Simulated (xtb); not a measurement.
Geometry relaxation of CH4Cl2OZr (part 5 of 5)

Continued. System: CH4Cl2OZr. Method: GFN2-xTB (xtb 6.7.1 later snapshot). 

Geometry of the input (Å):
```
C  -1.2627  -0.2227  0.2769
Zr 0.8003  0.2880  -0.3306
O  1.9200  -0.4501  0.7748
Cl 0.8336  -0.5945  -2.6095
Cl 0.6054  2.4964  -0.8086
H  -1.5310  0.1909  1.1987
H  -1.4789  -1.2323  0.3184
H  -1.9316  0.4340  -0.4313
H  2.1379  -0.9111  1.6970
```

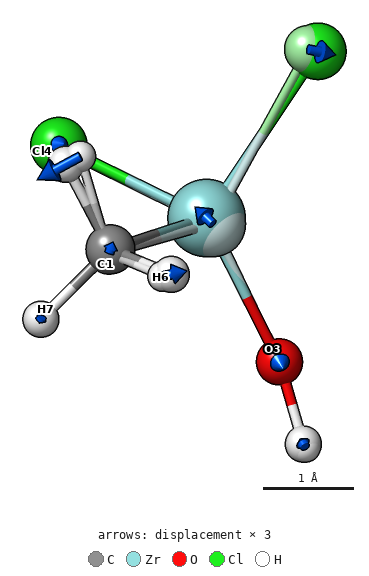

Start (faint) and end (solid) with the displacements as blue arrows, magnified 3 times (ball-and-stick view, seen at a tilt). The two geometries are laid on each other by the best rigid fit. The energy falls by 67.4 kJ/mol in 21 geometry steps. The largest move after the best rigid fit is that of H8, 0.19 Å. Largest moves by element: H 0.19 Å, Cl 0.12 Å, Zr 0.11 Å, O 0.09 Å, C 0.05 Å. Distances before and after: Zr2–Cl4 2.444 → 2.282 Å, Zr2–O3 1.738 → 1.837 Å, O3–H9 1.054 → 0.959 Å, C1–H7 1.033 → 1.103 Å. Among the angles that change: H7–C1–H8 116.8° → 107.9°, Zr2–O3–H9 151.1° → 159.7°, H6–C1–H8 99.5° → 107.9°. (Atoms are counted from 1 in the order of the input.)

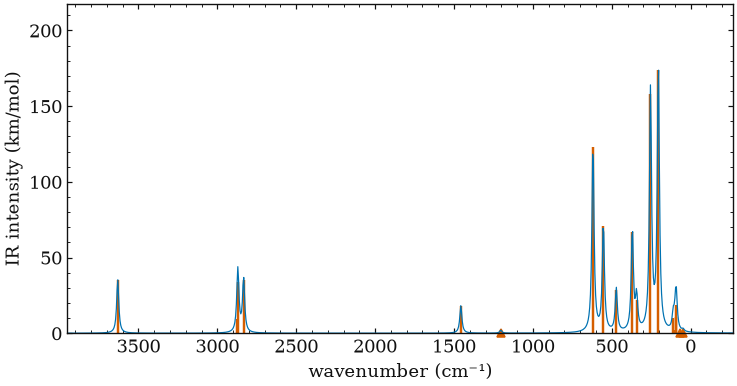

Harmonic infrared spectrum, unscaled: sticks (degenerate modes added up, dark ones marked on the axis) with a Lorentzian envelope of 16 cm⁻¹ full width, scaled to the tallest stick. 21 modes from 48 to 3632 cm⁻¹, none imaginary. The strongest line is at 205 cm⁻¹ (174 km/mol).

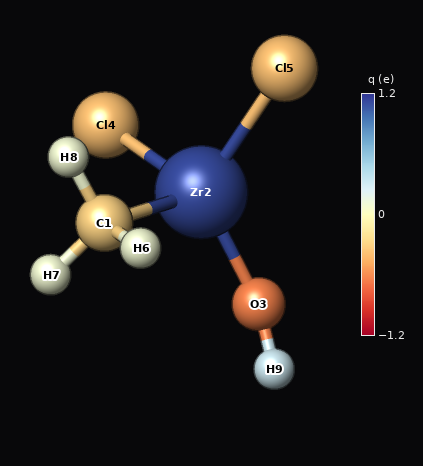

Mulliken charges, as the colour of each atom (ball-and-stick view, seen at a tilt; atoms are numbered from 1 in the order of the input). By element: C −0.30, Zr +1.11, O −0.64, Cl −0.38 and H +0.09 to +0.32 e.

Key numbers:

- outcome: converged
- electrons treated: 32
- total energy: −19.105729 hartree
- dispersion energy: −0.005304 hartree
- basis functions: 42
- HOMO: −10.77 eV
- LUMO: −8.06 eV
- zero-point energy: 0.046022 hartree
- dipole moment: 4.73 D
- wavenumbers, lowest and highest: 48 and 3632 cm⁻¹
- hardware: 1 thread of Arm Neoverse V1, 24 GiB of memory available, shared host
- peak memory: 0.074 GiB

Notes:

Settings noted for this run: method = gfn2-xtb; task = optfreq; opt_level = vtight; x = {}; partner = base.

Timing: the xtb run behind this (9 atoms in its input) took 0.44 s (wall time) on one thread of Arm Neoverse V1. Launch command: `xtb geom.xyz --gfn2 --ohess vtight > xtb.out`. The machine was shared, so the time is rough.
